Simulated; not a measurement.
# YScB2O6: a trial structure relaxed, part 2 of 3

Aim: relax YScB2O6 from this start, Cs2AgAuCl6 type (I4/mmm, No. 139), and see where it ends.

DFT PBE, scalar-relativistic, plane waves, PAW.

## 3. Coarse relaxation

The input, input.yaml:

```yaml
crystal:
  lattice:
    - [-2.6830440472, 2.6830440472, 4.0027527045]
    - [2.6830440472, -2.6830440472, 4.0027527045]
    - [2.6830440472, 2.6830440472, -4.0027527045]
  atoms:
    - { symbol: "Y", position: [0.5, 0.5, 0.0] }
    - { symbol: Sc, position: [0.0, 0.0, 0.0] }
    - { symbol: B, position: [0.75, 0.25, 0.5] }
    - { symbol: B, position: [0.25, 0.75, 0.5] }
    - { symbol: O, position: [0.285, 0.285, 0.0], spin: 0.16 }
    - { symbol: O, position: [0.715, 0.715, 0.0], spin: 0.16 }
    - { symbol: O, position: [0.22, 0.22, 0.44], spin: 0.52 }
    - { symbol: O, position: [0.22, 0.78, 0.0], spin: 0.52 }
    - { symbol: O, position: [0.78, 0.78, 0.56], spin: 0.52 }
    - { symbol: O, position: [0.78, 0.22, 0.0], spin: 0.52 }
basis:
  ecutwfc: 420
kpoints:
  mp_grid: { grid: [4, 4, 4] }
hamiltonian:
  xc: pbe
scf:
  occupations: { method: gaussian, width: 0.1 }
  lower_state_search: "off"
output:
  forces: true
  stress: true
  eigenvalues: true
  populations: true
magnetization:
  spin_polarized: true
relax:
  adjacent_minimum: "off"
  f_tol: 0.04
  max_steps: 70
  cell: { stress_tol: 0.4 }
```

The run is started by

```sh
$ dft run input.yaml --threads 1 --pin off --max-ram 2560MiB --backend cpu --events-out ev --progress --plain --runs-dir out
```

The program printed:

```text
Warning: RAYON_NUM_THREADS=1 ignored (pool sized by the plan → 1); use --threads N
Engine: dft, aarch64-unknown-linux-gnu
Pseudopotentials: kind: paw
Pseudopotential: Y, paw, valence charge 11, recommended cutoff 420 eV (normal), Y.paw
Pseudopotential: Sc, paw, valence charge 11, recommended cutoff 420 eV (normal), Sc.paw
Pseudopotential: B, paw, valence charge 3, recommended cutoff 420 eV (normal), B.paw
Pseudopotential: O, paw, valence charge 6, recommended cutoff 420 eV (normal), O.paw
Functional definition: PBE
  parameter kappa = 0.804
  parameter beta = 0.06672455060314922
  exchange = pbe_x(kappa = kappa, mu = beta*pi^2/3)
  correlation = pbe_c(beta = beta)
Crystal: 10 atoms, lattice volume = 115.259 Å³
Basis set: ecut = 420 eV, 2229 PW (Γ), exchange–correlation on 80×80×80 points (8 copies of the dense FFT grid, shifted against one another)
Bands: 44, of which v1, the nominal top of the filled ones, is band 32 counted from 1 (31 counted from 0)
Symmetry: 16 space group operations
Space group: I4/mmm (ITA 139), of the structure as read, at distance tolerance 4.9e-5 Å
Magnetic group: BNS 139.531 (UNI 1191), of the structure as read, at distance tolerance 4.9e-5 Å
k-points: 13 of 64
Non-local potential: Y, projectors of the file, l = 0: 3, l = 1: 2, l = 2: 2, l = 3: 1
Non-local potential: Sc, projectors of the file, l = 0: 3, l = 1: 2, l = 2: 3, l = 3: 1
Non-local potential: B, projectors of the file, l = 0: 2, l = 1: 2, l = 2: 1
Non-local potential: O, projectors of the file, l = 0: 2, l = 1: 2, l = 2: 1
PAW form: soft (Blöchl's): semilocal exchange-correlation on the pseudo side does not see the compensation charge
PAW one-centre angular grid: Y, 590 points (default); XC on 64 Gauss nodes
PAW one-centre angular grid: Sc, 590 points (default); XC on 64 Gauss nodes
PAW one-centre angular grid: B, 110 points (default); XC on 64 Gauss nodes
PAW one-centre angular grid: O, 110 points (default); XC on 64 Gauss nodes
Initial density: superposition of atomic densities (chi_scale 0.1, normalization cell, long waves kept (reshape's long-wave potential 0.00 eV rms))
Starting moments: Σ|m| = 2.4 μB on 6 of 10 sites
Initial wavefunctions: pseudopotential atomic-orbital guess
Functional: x = pbe(κ = 0.804, μ = 0.2195149727645171), c = pbe(β = 0.06672455060314922)
SCF iter   1: F=—  HF=-9688.456034 eV  |F-HF|=—  |Δ(HF+E_count)|=         —  Δρ=8.78e-2 (↑6.15e-2 ↓8.78e-2)  dr2=5.08e1  dr2_m=5.55e-1  M=0.330 μB ∫|m|=0.722 μB  β_m=0.30  ethr=3.10e-3  ⟨swp⟩=5.5  Hψ=4137  notcnv=0
preconditioner: auto → Kerker (q_TF=auto, 2.473 Å⁻¹)  [metal: Δε(μ)=0.018 eV  Ē_g=12.824 eV  σ=0.100 eV  W_gap=0.10  n_scr=26 (ndim 8)  ℏωp=25.4 eV  f_vac=0.000  D(μ)=4.19/eV (n_scr^D=26)]
spin=Collinear: Kerker preconditioning applied to the charge; magnetization (m = ρ↑ − ρ↓) channel mixes plain (no charge-response kernel on spin).
SCF iter   2: F=—  HF=-9681.786096 eV  |F-HF|=—  |Δ(HF+E_count)|=    6.67e0  Δρ=3.69e-2 (↑3.49e-2 ↓3.69e-2)  dr2=1.11e1  dr2_m=4.74e-2  M=1.449 μB ∫|m|=1.513 μB  β_m=0.30  ethr=3.10e-3  ⟨swp⟩=2.3  Hψ=2395  notcnv=0  defer=81
SCF iter   3: F=—  HF=-9679.635041 eV  |F-HF|=—  |Δ(HF+E_count)|=    2.15e0  Δρ=2.11e-2 (↑1.73e-2 ↓2.11e-2)  dr2=2.02e0  dr2_m=4.21e-2  M=1.485 μB ∫|m|=1.544 μB  β_m=0.30  ethr=3.10e-3  ⟨swp⟩=2.7  Hψ=2252  notcnv=0  defer=90
SCF iter   4: F=—  HF=-9679.254973 eV  |F-HF|=—  |Δ(HF+E_count)|=   3.80e-1  Δρ=1.66e-2 (↑1.29e-2 ↓1.66e-2)  dr2=7.72e-1  dr2_m=2.56e-2  M=1.513 μB ∫|m|=1.575 μB  β_m=1.00  ethr=3.10e-3  ⟨swp⟩=2.0  Hψ=1564  notcnv=0  defer=106
SCF iter   5: F=—  HF=-9679.201373 eV  |F-HF|=—  |Δ(HF+E_count)|=   5.36e-2  Δρ=1.20e-2 (↑8.43e-3 ↓1.20e-2)  dr2=2.53e-1  dr2_m=1.90e-2  M=1.590 μB ∫|m|=1.674 μB  β_m=0.30  ethr=1.21e-3  ⟨swp⟩=1.9  Hψ=1219  notcnv=0  defer=109
SCF iter   6: F=—  HF=-9679.195036 eV  |F-HF|=—  |Δ(HF+E_count)|=   6.34e-3  Δρ=6.88e-3 (↑5.05e-3 ↓6.88e-3)  dr2=3.59e-2  dr2_m=2.69e-2  M=1.700 μB ∫|m|=1.793 μB  β_m=0.30  ethr=3.95e-4  ⟨swp⟩=2.3  Hψ=1901  notcnv=0  defer=110
SCF iter   7: F=—  HF=-9679.207364 eV  |F-HF|=—  |Δ(HF+E_count)|=   1.23e-2  Δρ=7.52e-3 (↑7.52e-3 ↓5.22e-3)  dr2=1.18e-2  dr2_m=3.82e-2  M=1.872 μB ∫|m|=1.954 μB  β_m=0.30  ethr=5.61e-5  ⟨swp⟩=1.8  Hψ=1399  notcnv=0  defer=110
SCF iter   8: F=—  HF=-9679.219993 eV  |F-HF|=—  |Δ(HF+E_count)|=   1.26e-2  Δρ=6.67e-3 (↑6.67e-3 ↓5.26e-3)  dr2=2.79e-3  dr2_m=3.72e-2  M=1.950 μB ∫|m|=2.036 μB  β_m=0.30  ethr=1.85e-5  ⟨swp⟩=2.3  Hψ=1807  notcnv=0  defer=110
SCF iter   9: F=—  HF=-9679.229134 eV  |F-HF|=—  |Δ(HF+E_count)|=   9.14e-3  Δρ=5.62e-3 (↑5.62e-3 ↓5.20e-3)  dr2=5.25e-4  dr2_m=3.06e-2  M=2.006 μB ∫|m|=2.100 μB  β_m=0.30  ethr=4.36e-6  ⟨swp⟩=2.3  Hψ=1763  notcnv=0  defer=116
SCF iter  10: F=—  HF=-9679.236385 eV  |F-HF|=—  |Δ(HF+E_count)|=   7.25e-3  Δρ=4.75e-3 (↑4.53e-3 ↓4.75e-3)  dr2=2.77e-4  dr2_m=2.27e-2  M=2.046 μB ∫|m|=2.147 μB  β_m=0.30  ethr=8.21e-7  ⟨swp⟩=2.0  Hψ=1777  notcnv=0  defer=116
SCF iter  11: F=—  HF=-9679.241841 eV  |F-HF|=—  |Δ(HF+E_count)|=   5.46e-3  Δρ=4.70e-3 (↑4.70e-3 ↓3.91e-3)  dr2=1.14e-3  dr2_m=1.93e-2  M=2.107 μB ∫|m|=2.209 μB  β_m=0.30  ethr=4.33e-7  ⟨swp⟩=2.0  Hψ=1888  notcnv=0  defer=116
SCF iter  12: F=—  HF=-9679.245958 eV  |F-HF|=—  |Δ(HF+E_count)|=   4.12e-3  Δρ=4.16e-3 (↑4.16e-3 ↓3.27e-3)  dr2=1.74e-3  dr2_m=1.42e-2  M=2.141 μB ∫|m|=2.248 μB  β_m=1.00  ethr=4.33e-7  ⟨swp⟩=2.0  Hψ=1728  notcnv=0  defer=116
SCF iter  13: F=—  HF=-9679.250374 eV  |F-HF|=—  |Δ(HF+E_count)|=   4.42e-3  Δρ=2.42e-3 (↑2.42e-3 ↓1.46e-3)  dr2=6.23e-3  dr2_m=2.42e-3  M=2.216 μB ∫|m|=2.334 μB  β_m=1.00  ethr=4.33e-7  ⟨swp⟩=2.5  Hψ=1972  notcnv=0  defer=116
SCF iter  14: F=—  HF=-9679.252718 eV  |F-HF|=—  |Δ(HF+E_count)|=   2.34e-3  Δρ=2.55e-3 (↑2.55e-3 ↓1.99e-3)  dr2=1.62e-2  dr2_m=1.11e-3  M=2.268 μB ∫|m|=2.390 μB  β_m=0.30  ethr=4.33e-7  ⟨swp⟩=2.0  Hψ=1893  notcnv=0  defer=116
Mixer restart at iter 14: flushing history
spin-set hold released at iteration 14 (site moments contracting): the magnetisation degrees of freedom join the quasi-Newton model from the next iteration; the mixer history was flushed
SCF iter  15: F=—  HF=-9679.252825 eV  |F-HF|=—  |Δ(HF+E_count)|=   1.06e-4  Δρ=1.00e-3 (↑6.00e-4 ↓1.00e-3)  dr2=1.33e-3  dr2_m=1.52e-4  M=2.219 μB ∫|m|=2.349 μB  β_m=0.31  ethr=4.33e-7  ⟨swp⟩=2.6  Hψ=1916  notcnv=0  defer=116
SCF iter  16: F=—  HF=-9679.253391 eV  |F-HF|=—  |Δ(HF+E_count)|=   5.66e-4  Δρ=7.89e-4 (↑7.89e-4 ↓5.30e-4)  dr2=6.05e-4  dr2_m=1.97e-4  M=2.238 μB ∫|m|=2.368 μB  β_m=0.28  ethr=4.33e-7  ⟨swp⟩=2.0  Hψ=1665  notcnv=0  defer=116
SCF iter  17: F=—  HF=-9679.254031 eV  |F-HF|=—  |Δ(HF+E_count)|=   6.40e-4  Δρ=3.94e-4 (↑3.94e-4 ↓3.74e-4)  dr2=8.14e-5  dr2_m=1.11e-4  M=2.241 μB ∫|m|=2.374 μB  β_m=0.76  ethr=4.33e-7  ⟨swp⟩=2.0  Hψ=1554  notcnv=0  defer=116
SCF iter  18: F=—  HF=-9679.254278 eV  |F-HF|=—  |Δ(HF+E_count)|=   2.47e-4  Δρ=6.03e-5 (↑2.45e-5 ↓6.03e-5)  dr2=6.36e-6  dr2_m=7.72e-7  M=2.256 μB ∫|m|=2.394 μB  β_m=0.81  ethr=1.27e-7  ⟨swp⟩=2.4  Hψ=1880  notcnv=0  defer=116
SCF iter  19: F=—  HF=-9679.254331 eV  |F-HF|=—  |Δ(HF+E_count)|=   5.30e-5  Δρ=2.04e-5 (↑2.04e-5 ↓1.39e-5)  dr2=5.97e-7  dr2_m=1.13e-7  M=2.257 μB ∫|m|=2.396 μB  β_m=0.81  ethr=9.94e-9  ⟨swp⟩=2.1  Hψ=1554  notcnv=0  defer=116
SCF iter  20: F=—  HF=-9679.254331 eV  |F-HF|=—  |Δ(HF+E_count)|=   1.86e-8  Δρ=9.63e-6 (↑8.26e-6 ↓9.63e-6)  dr2=1.42e-7  dr2_m=3.39e-8  M=2.258 μB ∫|m|=2.396 μB  β_m=0.87  ethr=9.33e-10  ⟨swp⟩=2.0  Hψ=1621  notcnv=0  defer=116
iter 21 did not close the SCF: its close was put off for a magnetic moment that had not settled (scf_convergence_deferred on its scf_iter line)
SCF iter  21: F=-9679.254331 eV  HF=-9679.254331 eV  |F-HF|=1.02e-8  |Δ(HF+E_count)|=   1.41e-8  Δρ=3.44e-6 (↑3.25e-6 ↓3.44e-6)  dr2=1.88e-8  dr2_m=7.92e-9  M=2.258 μB ∫|m|=2.396 μB  β_m=0.94  ethr=1.56e-10  ⟨swp⟩=10.8  Hψ=4674  notcnv=0
SCF iter  22: F=-9679.254331 eV  HF=-9679.254331 eV  |F-HF|=3.72e-9  |Δ(HF+E_count)|=   4.79e-9  Δρ=1.85e-6 (↑8.17e-7 ↓1.85e-6)  dr2=4.93e-9  dr2_m=1.22e-9  M=2.258 μB ∫|m|=2.396 μB  ethr=2.93e-11  ⟨swp⟩=1.4  Hψ=2811  notcnv=0
SCF 1 converged in 22 iterations: F = -9679.254331 eV  dr2 = 4.93e-9
relax step   1: F+E_penalty+E_count = -9679.25433114 eV  Δ(F+E_penalty+E_count) = +0.000e0 eV  max|allowed force component| = 7.628e0 eV/Å  Δτ_max = 0.0000 Å  P = +51.983 GPa  Ω = 115.259 Å³  (22 SCF iters, dr2 threshold 1.00e-7 eV, accepted)
[... from here on, the SCF cycles and remarks between the steps are left out ...]
relax step   2: F+E_penalty+E_count = -9684.77238901 eV  Δ(F+E_penalty+E_count) = -5.518e0 eV  max|allowed force component| = 6.230e0 eV/Å  Δτ_max = 0.0778 Å  P = +24.892 GPa  Ω = 129.842 Å³  energy of the carried Pulay correction = -5.301e-2 eV  (22 SCF iters, dr2 threshold 1.00e-6 eV, accepted)
relax step   3: F+E_penalty+E_count = -9688.19568366 eV  Δ(F+E_penalty+E_count) = -3.423e0 eV  max|allowed force component| = 1.682e0 eV/Å  Δτ_max = 0.1945 Å  P = +8.724 GPa  Ω = 139.585 Å³  energy of the carried Pulay correction = -8.508e-2 eV  (11 SCF iters, dr2 threshold 1.00e-6 eV, accepted)
relax step   4: F+E_penalty+E_count = -9688.53066960 eV  Δ(F+E_penalty+E_count) = -3.350e-1 eV  max|allowed force component| = 2.564e-1 eV/Å  Δτ_max = 0.0934 Å  P = -5.171 GPa  Ω = 155.624 Å³  energy of the carried Pulay correction = -1.329e-1 eV  (11 SCF iters, dr2 threshold 1.00e-6 eV, accepted)
relax step   5: F+E_penalty+E_count = -9688.67574192 eV  Δ(F+E_penalty+E_count) = -1.451e-1 eV  max|allowed force component| = 2.545e-1 eV/Å  Δτ_max = 0.0221 Å  P = +0.444 GPa  Ω = 147.879 Å³  energy of the carried Pulay correction = -1.105e-1 eV  (11 SCF iters, dr2 threshold 1.00e-6 eV, accepted)
relax step   6: F+E_penalty+E_count = -9688.68166166 eV  Δ(F+E_penalty+E_count) = -5.920e-3 eV  max|allowed force component| = 3.155e-2 eV/Å  Δτ_max = 0.0098 Å  P = +0.075 GPa  Ω = 148.400 Å³  energy of the carried Pulay correction = -1.121e-1 eV  (9 SCF iters, dr2 threshold 1.00e-6 eV, accepted)
relax step   7: F+E_penalty+E_count = -9689.14943503 eV  Δ(F+E_penalty+E_count) = -4.678e-1 eV  max|allowed force component| = 3.350e-2 eV/Å  Δτ_max = 0.0000 Å  P = +4.041 GPa  Ω = 148.400 Å³  stress off target by 4.56e0 GPa  SCF on the basis re-selected at this cell (its energy is not comparable with the rows above)  (9 SCF iters)
relax step   8: F+E_penalty+E_count = -9689.21613295 eV  Δ(F+E_penalty+E_count) = -6.670e-2 eV  max|allowed force component| = 3.862e-3 eV/Å  Δτ_max = 0.0007 Å  P = +0.953 GPa  Ω = 153.665 Å³  energy of the carried Pulay correction = -1.866e-2 eV  (8 SCF iters, dr2 threshold 1.00e-6 eV, accepted)
relax step   9: F+E_penalty+E_count = -9689.21614289 eV  Δ(F+E_penalty+E_count) = -9.940e-6 eV  max|allowed force component| = 3.256e-4 eV/Å  Δτ_max = 0.0003 Å  P = +0.388 GPa  Ω = 154.715 Å³  energy of the carried Pulay correction = -2.304e-2 eV  (7 SCF iters, dr2 threshold 1.00e-6 eV, accepted)
relax step  10: F+E_penalty+E_count = -9689.21387328 eV  Δ(F+E_penalty+E_count) = +2.270e-3 eV  max|allowed force component| = 2.826e-3 eV/Å  Δτ_max = 0.0000 Å  P = +0.006 GPa  Ω = 155.439 Å³  energy of the carried Pulay correction = -2.620e-2 eV  (7 SCF iters, dr2 threshold 4.05e-7 eV, accepted)
relax step  11: F+E_penalty+E_count = -9689.24200410 eV  Δ(F+E_penalty+E_count) = -2.813e-2 eV  max|allowed force component| = 2.633e-3 eV/Å  Δτ_max = 0.0000 Å  P = +0.056 GPa  Ω = 155.439 Å³  stress off target by 8.70e-2 GPa  SCF on the basis re-selected at this cell (its energy is not comparable with the rows above)  (7 SCF iters)
basis re-selected at this cell: Δ(F+E_penalty+E_count) = -2.813e-2 eV, ΔP = +0.049 GPa vs the last step (what re-selecting the basis moved, of the pressure what is left beyond the Pulay correction that the steps carried, after the strain that the cell walked since its last selection, with what the two solves' SCF thresholds leave and, on support functions, any second-order correction that the steps lacked; it is no measure of the basis error at this ecutwfc). The dense FFT grid was sized anew with the basis: this SCF ran on 45×45×45 points, the steps before it on 40×40×40, so part of this shift can come from that change (see relax.cell in the input reference). This SCF's stress stands 8.70e-2 GPa from its target on what of the cell is left free (relax.cell.stress_tol is 4.00e-1 GPa) and its largest allowed force component is 2.63e-3 eV/Å (relax.f_tol is 4.00e-2 eV/Å): within both
SCF converged after 7 iterations
Magnetization: 4.0000 μB (34.0000 up, 30.0000 down)
Absolute magnetization: 4.7687 μB (∫|ρ↑−ρ↓|, with the PAW one-centre terms)
Spin contamination: 0.0926 ħ² per cell (⟨S²⟩ above its minimum at these occupations)
Per-site moments (μB) at R_I (Å): [(-0.01611226950447805, 0.9120121868910412), (-0.04492754640926821, 0.8479392130634565), (-0.08888553656813977, 1.244886581981268), (-0.08888553656813956, 1.244886581981268), (0.6534534929616651, 0.8485173129156128), (0.6534534929616649, 0.8485173129156125), (0.6521278561371471, 0.8479392130634571), (0.652127856137147, 0.8479392130634565), (0.6521278561371466, 0.8479392130634565), (0.652127856137147, 0.8479392130634565)]
Free energy (F): -9689.242004 eV
Harris-Foulkes:  -9689.242004 eV  (|F-HF|=5.57e-10)
Internal energy: -9689.190003 eV  (E = F + TS)
E sigma→0 (E₀):  -9689.216003 eV
Entropy (-TS):   -0.052001 eV (-5.200 meV/atom)
Fermi energy:    3.058603 eV
--- Per-component energies (eV) ---
  E_band       = -496.078197
  E_kinetic    = 1653.555208
  E_local      = -4607.616653  (includes V_loc(G=0)·N_el)
  E_nonlocal   = 457.516000
  E_hartree    = 1663.617514
  E_xc         = -767.057082
  E_vxc        = -945.366709  (∫ρ·V_xc dr)
  E_paw        = -4880.452059  (= ΣΔE_a)
  E_vpaw       = -381.416202  (= ΣTr[D̂ρ^β])
  E_aug_tail   = 0.014062  (compensation charges beyond the density's cutoff)
  E_ewald      = -3208.766995
  E_smearing   = -0.052001  (= −TS)
  E_closure    = 0.000000  (closes the sum)
  Σ components = -9689.242004   (vs F -9689.242004, Δ=0.00e0)
--- Forces (eV/Å), atoms counted from 1 ---
  atom   1  Y      0.00000000     0.00000000     0.00000000
  atom   2  Sc     0.00000000     0.00000000    -0.00000000
  atom   3  B      0.00000000    -0.00000000     0.00000000
  atom   4  B      0.00000000    -0.00000000     0.00000000
  atom   5  O      0.00000000     0.00000000    -0.00263320
  atom   6  O      0.00000000    -0.00000000     0.00263320
  atom   7  O     -0.00169680    -0.00169680     0.00000000
  atom   8  O      0.00169680    -0.00169680     0.00000000
  atom   9  O      0.00169680     0.00169680     0.00000000
  atom  10  O     -0.00169680     0.00169680     0.00000000
  max |Σ_I F_I| component: 5.20e-18 eV/Å
--- Stress (GPa, compression-positive) ---
        0.087026       0.000000       0.000000
        0.000000       0.087026       0.000000
        0.000000      -0.000000      -0.006912
  P = ⅓ Tr σ = 0.0557 GPa (0.557 kbar)
--- Band table (eV; the first three rows and the last of 26) ---
  k-point 0 ↑: bands = ["-43.1964", "-35.8678", "-22.0221", "-22.0221", "-22.0204", "-16.5258", "-16.5258", "-16.5220", "-13.7869", "-13.3792", "-13.3790", "-12.4090", "-12.4024", "-12.4024", "-0.9108", "-0.6306", "-0.4276", "-0.4255", "-0.4255", "0.0390", "0.1972", "0.2016", "0.7534", "0.7541", "0.7541", "1.7167", "1.7167", "1.7196", "2.3683", "2.3683", "2.3694", "2.3808", "2.3822", "2.3822", "6.0866", "6.0872", "6.0872", "6.2089", "6.2098", "6.2098", "8.7720", "8.7720", "8.7729", "11.1417"]
[... 3 lines left out ...]
--- Relaxed structure (9 steps of the walk, 9 accepted, 2 SCFs on fresh bases) ---
  F+E_penalty+E_count = -9689.24200410 eV   max|allowed force component| = 2.633e-3 eV/Å   (the final SCF, on the basis selected at the relaxed cell)
  cell:  # Å, volume = 155.4387 Å³
    - [-3.016905622949293, 3.016905622949293, 4.269487935827499]
    - [3.016905622949293, -3.016905622949293, 4.269487935827499]
    - [3.016905622949293, 3.016905622949293, -4.269487935827499]
  atoms:
    - { symbol: Y, position: [0.5, 0.5, -2.5975671540992975e-19] }
    - { symbol: Sc, position: [-1.6892349931440344e-18, -1.6908766252783722e-18, -2.5975671540993226e-19] }
    - { symbol: B, position: [0.75, 0.24999999999999997, 0.49999999999999994] }
    - { symbol: B, position: [0.24999999999999997, 0.75, 0.49999999999999994] }
    - { symbol: O, position: [0.24089676544261385, 0.24089676544261385, -2.5975671540993014e-19] }
    - { symbol: O, position: [0.7591032345573863, 0.7591032345573863, -2.597567154099301e-19] }
    - { symbol: O, position: [0.2408984739821167, 0.2408984739821167, 0.4817969479642334] }
    - { symbol: O, position: [0.24089847398211656, 0.7591015260178835, 0.0] }
    - { symbol: O, position: [0.7591015260178834, 0.7591015260178834, 0.5182030520357669] }
    - { symbol: O, position: [0.7591015260178835, 0.24089847398211656, 0.0] }
--- Löwdin populations: 10 sites ---
  site symbol       q [e]    m [muB]
     0      Y      9.9655    -0.1133
     1     Sc      9.8745    -0.1297
     2      B      2.6344    -0.1534
     3      B      2.6344    -0.1534
     4      O      6.4575     0.7620
     5      O      6.4575     0.7620
     6      O      6.4577     0.7606
     7      O      6.4577     0.7606
     8      O      6.4577     0.7606
     9      O      6.4577     0.7606
  spilling = 0.002272 (of n_electrons = 64.000000)
```

Run time: 2.6 min. Hardware: 1 thread of Arm Neoverse V1, shared host; peak memory 0.55 GiB.

Relaxation path:

| step | E - E(step 1) (eV/cell) | largest force component (eV/Å) | pressure (GPa) | volume (Å³) |
| --- | --- | --- | --- | --- |
| 1 | 0.0000 | 7.6278 | 51.98 | 115.26 |
| 2 | -5.5181 | 6.2302 | 24.89 | 129.84 |
| 3 | -8.9414 | 1.6820 | 8.72 | 139.59 |
| 4 | -9.2763 | 0.2564 | -5.17 | 155.62 |
| 5 | -9.4214 | 0.2545 | 0.44 | 147.88 |
| 6 | -9.4273 | 0.0316 | 0.08 | 148.40 |
| 7 | -9.8951 | 0.0335 | 4.04 | 148.40 |
| 8 | -9.9618 | 0.0039 | 0.95 | 153.67 |
| 9 | -9.9618 | 0.0003 | 0.39 | 154.71 |
| 10 | -9.9595 | 0.0028 | 0.01 | 155.44 |
| 11 | -9.9877 | 0.0026 | 0.06 | 155.44 |

Step 1 is the start. Steps 7, 11 each repeat the geometry before them on a plane-wave basis chosen anew, so the energy can jump there without any move. The walk judges its steps with a correction for the finite basis (Pulay term) that this column leaves out, so accepted steps can climb here and lower ones be refused.

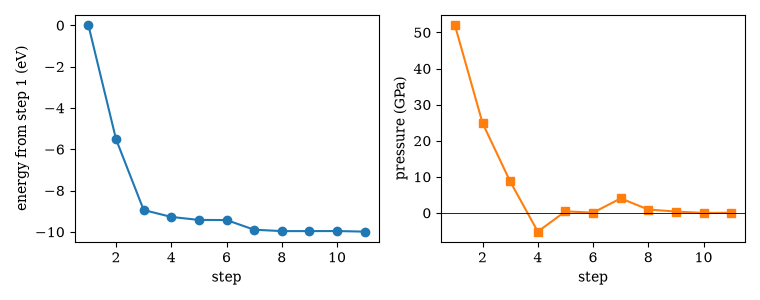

Energy and pressure along the relaxation.

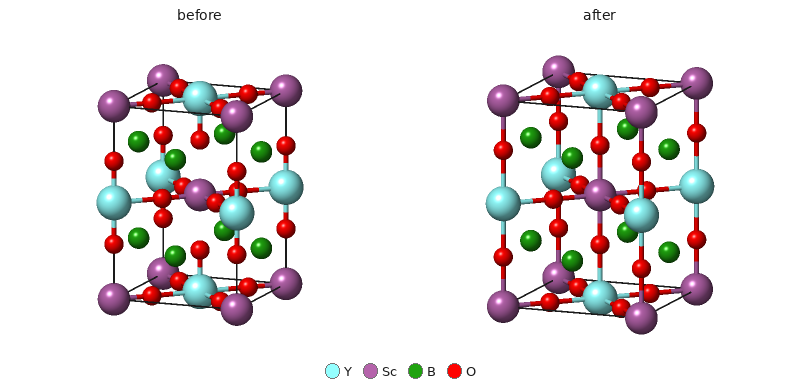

Before and after, at one scale.

Lengths and angles in the start's conventional setting:

|  | before | after | change |
| --- | --- | --- | --- |
| a (Å) | 5.366 | 6.034 | +12.4 % |
| b (Å) | 5.366 | 6.034 | +12.4 % |
| c (Å) | 8.006 | 8.539 | +6.7 % |
| volume (Å³/atom) | 11.53 | 15.54 | +34.9 % |
| shortest distance (Å) | 1.670 | 2.056 | +23.1 % |
| space group (0.01 Å) | I4/mmm | Fm-3m | changed |

Forces and stress were held to the start's 16 operations: a distortion of lower symmetry was not tested.

Per atom:

| atom | moment in the atom's sphere (μB) | Löwdin electrons |
| --- | --- | --- |
| Y1 | -0.02 | 9.97 |
| Sc2 | -0.04 | 9.87 |
| B3 | -0.09 | 2.63 |
| B4 | -0.09 | 2.63 |
| O5 | 0.65 | 6.46 |
| O6 | 0.65 | 6.46 |
| O7 | 0.65 | 6.46 |
| O8 | 0.65 | 6.46 |
| O9 | 0.65 | 6.46 |
| O10 | 0.65 | 6.46 |

[end of part 2 of 3]
